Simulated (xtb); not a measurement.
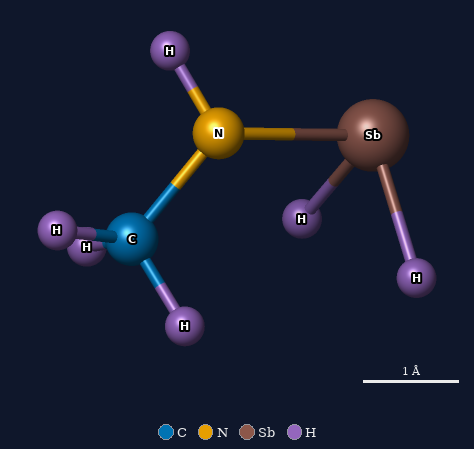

Fig. 1: The input geometry (ball-and-stick view, seen at a tilt). Sticks mark near contacts.

## Run report: CH6NSb (charge −1), molecular dynamics (part 1 of 2)

The run: molecular dynamics of CH6NSb, charge −1, multiplicity 2. Method and program: GFN1-xTB, ALPB solvent phenol (xtb 6.7.1).

The dynamics carries a metadynamics bias. The geometry was optimised with GFN2-xTB.

Input (in.coord)
```
$coord angs
    -0.3788200     0.6226500    -0.7321800  C
     0.8983800     0.2698400    -0.1530400  N
     0.8777400    -1.0909400     1.3454700  Sb
    -0.8873900    -0.2185300    -1.2201700  H
    -0.2383400     1.4180900    -1.4661100  H
    -1.0232600     0.9912200     0.0656900  H
     1.5359400    -0.0124200    -0.8874700  H
    -0.5233400    -1.9342300     0.7973900  H
    -0.1724000    -0.0918900     2.2333300  H
$end
```

File xtb.inp
```
$md
   temp=300
   time=0.3
   step=0.5
   dump=12.0
   hmass=1
   shake=0
$metadyn
   kpush=0.018
   alp=1.0
$scc
   temp=1000
$wall
   potential=logfermi
   sphere: 6.6, all
$end
```

Hardware: 1 thread of Arm Neoverse V2, 112 GiB of memory available, shared host.

Launch command:
```bash
xtb in.coord --chrg -1 -u 1 --metadyn 50 --alpb phenol bar1M --gfn 1 --input xtb.inp --parallel 1 > in.out
```

Log
```
* xtb version 6.7.1
   ID    Z sym.   atoms
    1    6 C      1
    2    7 N      2
    3   51 Sb     3
    4    1 H      4-9
spherical wallpotential with radius    3.4925699 Å

           -------------------------------------------------
          |                Calculation Setup                |
           -------------------------------------------------

          program call               : xtb in.coord --chrg -1 -u 1 --metadyn 50 --alpb phenol bar1M --gfn 1 --input xtb.inp --parallel 1
          coordinate file            : in.coord
          omp threads                :                     1

           -------------------------------------------------
          |                 G F N 1 - x T B                 |
           -------------------------------------------------

      * Hamiltonian:
        H0-scaling (s, p, d)           1.850000    2.250000    2.000000
        zeta-weighting                 0.000000
      * Dispersion:
        s8                             2.400000
        a1                             0.630000
        a2                             5.000000
        s9                             0.000000
      * Repulsion:
        kExp                           1.500000
        rExp                           1.000000
      * Coulomb:
        alpha                          2.000000
        third order                    atomic
        anisotropic                    false
      * Halogen bond correction:
        rad-scale                      1.300000
        damping                        0.440000

      * Solvation model:               ALPB
        Solvent                        phenol
        Parameter file                 internal GFN1-xTB/ALPB
        Dielectric constant                1.2400E+01
        Reference state                gsolv [1 bar gas/1 M solution]
        Free energy shift                  6.7313E-03 Eh       4.2239E+00 kcal/mol
        Temperature                        3.0000E+02 K
        Density                            1.0700E+00 kg/L
        Solvent mass                       9.4110E+01 g/mol
        Interaction kernel             P16
        Born radius scaling (c1)           1.3981E+00
        Born radii integrator          GBOBC
        Born offset                        0.0000E+00 a0       0.0000E+00 AA
        H-bond correction              true
        Ion screening                  false
        Surface tension                    1.0000E-05 Eh       1.5569E+01 dyn/cm
        Grid points                               230 per atom

          ...................................................
          :                      SETUP                      :
          :.................................................:
          :  # basis functions                  30          :
          :  # atomic orbitals                  29          :
          :  # shells                           19          :
          :  # electrons                        21          :
          :  # halogen bonds                     0          :
          :  max. iterations                   250          :
          :  Hamiltonian                  GFN1-xTB          :
          :  restarted?                      false          :
          :  GBSA solvation                   true          :
          :  PC potential                    false          :
          :  electronic temp.         1000.0000000     K    :
          :  accuracy                    1.0000000          :
          :  -> integral cutoff          0.2500000E+02      :
          :  -> integral neglect         0.1000000E-07      :
          :  -> SCF convergence          0.1000000E-05 Eh   :
          :  -> wf. convergence          0.2000000E-04 e    :
          :  Broyden damping             0.4000000          :
          :  net charge                         -1          :
          :  unpaired electrons                  1          :
          ...................................................

 iter      E             dE          RMSdq      gap      omega  full diag
   1    -11.2402596 -0.112403E+02  0.674E+00    0.27       0.0  T
   2    -11.2803832 -0.401236E-01  0.366E+00    0.39       1.0  T
   3    -11.2100230  0.703602E-01  0.270E+00    0.26       1.0  T
   4    -11.2823399 -0.723169E-01  0.103E+00    0.35       1.0  T
   5    -11.2921997 -0.985979E-02  0.307E-01    0.32       1.0  T
   6    -11.2935339 -0.133422E-02  0.929E-02    0.28       1.0  T
   7    -11.2933676  0.166300E-03  0.120E-01    0.25       1.0  T
   8    -11.2934887 -0.121109E-03  0.751E-02    0.28       1.0  T
   9    -11.2935127 -0.239599E-04  0.572E-02    0.26       1.0  T
  10    -11.2935698 -0.571459E-04  0.780E-03    0.27       4.3  T
  11    -11.2935708 -0.934580E-06  0.232E-03    0.27      14.4  T
  12    -11.2935709 -0.925915E-07  0.301E-04    0.27     110.7  T
  13    -11.2935709 -0.145224E-08  0.874E-05    0.27     381.5  T
  14    -11.2935709 -0.127859E-09  0.921E-06    0.27    3619.8  T

   *** convergence criteria satisfied after 14 iterations ***

         #    Occupation            Energy/Eh            Energy/eV
      -------------------------------------------------------------
         1        2.0000           -0.7172059             -19.5162
       ...           ...                  ...                  ...
         5        2.0000           -0.4602280             -12.5234
         6        2.0000           -0.4240160             -11.5381
         7        2.0000           -0.3721565             -10.1269
         8        2.0000           -0.3574200              -9.7259
         9        2.0000           -0.3269899              -8.8978
        10        2.0000           -0.2923473              -7.9552
        11        0.8253           -0.0941528              -2.5620 (HOMO)
        12        0.1742           -0.0843096              -2.2942 (LUMO)
        13        0.0005           -0.0652433              -1.7754
        14        0.0000           -0.0424425              -1.1549
        15                         -0.0194675              -0.5297
        16                         -0.0111647              -0.3038
       ...                                ...                  ...
        29                          0.5563650              15.1395
      -------------------------------------------------------------
                  HL-Gap            0.0098432 Eh            0.2678 eV
             Fermi-level           -0.1412970 Eh           -3.8449 eV

 SCC (total)                   0 d,  0 h,  0 min,  0.005 sec
 SCC setup                      ...        0 min,  0.000 sec (  3.279%)
 Dispersion                     ...        0 min,  0.000 sec (  0.354%)
 classical contributions        ...        0 min,  0.000 sec (  0.105%)
 integral evaluation            ...        0 min,  0.001 sec ( 20.799%)
 iterations                     ...        0 min,  0.002 sec ( 37.673%)
 molecular gradient             ...        0 min,  0.002 sec ( 36.020%)
 printout                       ...        0 min,  0.000 sec (  1.610%)

         :::::::::::::::::::::::::::::::::::::::::::::::::::::
         ::                     SUMMARY                     ::
         :::::::::::::::::::::::::::::::::::::::::::::::::::::
         :: total energy             -11.207799127965 Eh    ::
         :: w/o Gsasa/hb/shift       -11.204558412556 Eh    ::
         :: gradient norm              0.122294435829 Eh/a0 ::
         :: HOMO-LUMO gap              0.267846909216 eV    ::
         ::.................................................::
         :: SCC energy               -11.293570854125 Eh    ::
         :: -> electrostatic           0.146840120557 Eh    ::
         :: -> Gsolv                  -0.080248149616 Eh    ::
         ::    -> Gelec               -0.077007434207 Eh    ::
         ::    -> Gsasa               -0.007655926049 Eh    ::
         ::    -> Ghb                 -0.002316047141 Eh    ::
         ::    -> Gshift               0.006731257781 Eh    ::
         :: repulsion energy           0.088444753952 Eh    ::
         :: dispersion energy         -0.002673028805 Eh    ::
         :: halogen bond corr.         0.000000000000 Eh    ::
         :: add. restraining           0.000000001013 Eh    ::
         :: total charge              -1.000000000773 e     ::
         :::::::::::::::::::::::::::::::::::::::::::::::::::::

           -------------------------------------------------
          |                Property Printout                |
           -------------------------------------------------

    * Orbital Energies and Occupations

         #    Occupation            Energy/Eh            Energy/eV
      -------------------------------------------------------------
         1        2.0000           -0.7172059             -19.5162
         2        2.0000           -0.6364639             -17.3191
         3        2.0000           -0.5512377             -14.9999
         4        2.0000           -0.4696692             -12.7803
         5        2.0000           -0.4602280             -12.5234
         6        2.0000           -0.4240160             -11.5381
         7        2.0000           -0.3721565             -10.1269
         8        2.0000           -0.3574200              -9.7259
         9        2.0000           -0.3269899              -8.8978
        10        2.0000           -0.2923473              -7.9552
        11        0.8253           -0.0941528              -2.5620 (HOMO)
        12        0.1742           -0.0843096              -2.2942 (LUMO)
        13        0.0005           -0.0652433              -1.7754
        14        0.0000           -0.0424425              -1.1549
        15                         -0.0194675              -0.5297
        16                         -0.0111647              -0.3038
        17                          0.0114747               0.3122
        18                          0.0251050               0.6831
        19                          0.0308276               0.8389
        20                          0.0640296               1.7423
        21                          0.1121596               3.0520
        22                          0.1275116               3.4698
       ...                                ...                  ...
        29                          0.5563650              15.1395
      -------------------------------------------------------------
                  HL-Gap            0.0098432 Eh            0.2678 eV
             Fermi-level           -0.1412970 Eh           -3.8449 eV

  Mulliken/CM5 charges         n(s)   n(p)   n(d)
     1      0.08901 -0.00223   0.980  2.931  0.000
     2     -0.56019 -0.92939   1.513  4.047  0.000
     3      0.04761  0.03848   1.922  2.547  0.484
     4     -0.06169 -0.00247   1.062  0.000  0.000
     5     -0.06593 -0.00519   1.066  0.000  0.000
     6     -0.06691 -0.00415   1.067  0.000  0.000
     7      0.09510  0.28752   0.905  0.000  0.000
     8     -0.23847 -0.19308   1.238  0.000  0.000
     9     -0.23853 -0.18950   1.239  0.000  0.000

Wiberg/Mayer (AO) data.
largest (>0.10) Wiberg bond orders for each atom

 ---------------------------------------------------------------------------
     #   Z sym  total        # sym  WBO       # sym  WBO       # sym  WBO
```

Time and hardware: the xtb run behind this (9 atoms in its input) took 2.1 s on one thread of Arm Neoverse V2. The machine was shared with other jobs, which can slow a run.
